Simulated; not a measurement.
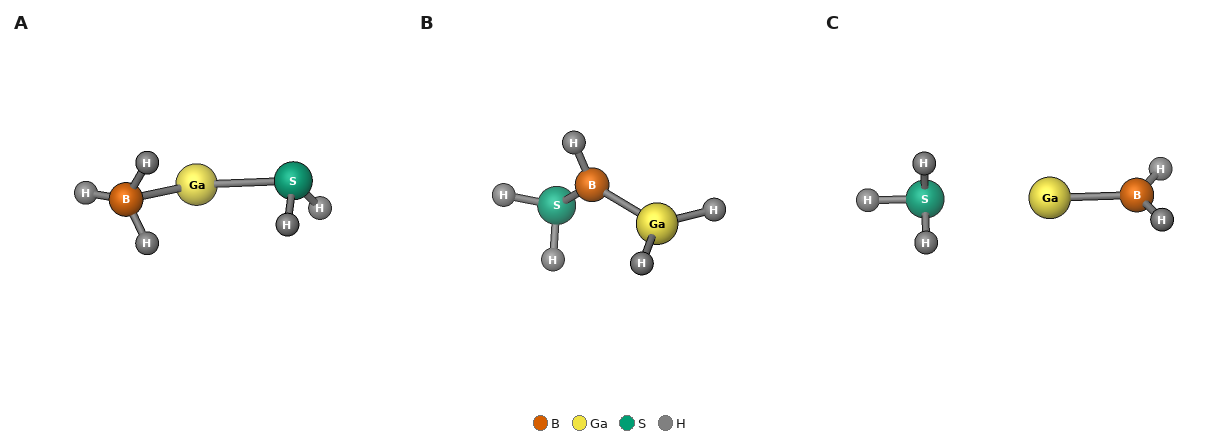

3 stationary structures of one formula. The species has charge +1 and is a spin singlet. Geometries: PBE-D4/def2-SVP. Electronic energies: PBE-D4/def2-SVP, without zero-point energy. No frequency run is at hand to confirm each as a minimum. Each is one conformer, not always the lowest.

> Which structure is the most stable?

A is lowest; B lies 32.2 kcal/mol above it (C1), C lies 63.7 kcal/mol above it.

Run times: 3 timed runs behind this (inputs of 8 atoms) needed 6 to 13 s of wall time each, on 2 threads of Intel Xeon 6975P-C. The hosts were shared with other jobs. The program was a development build.
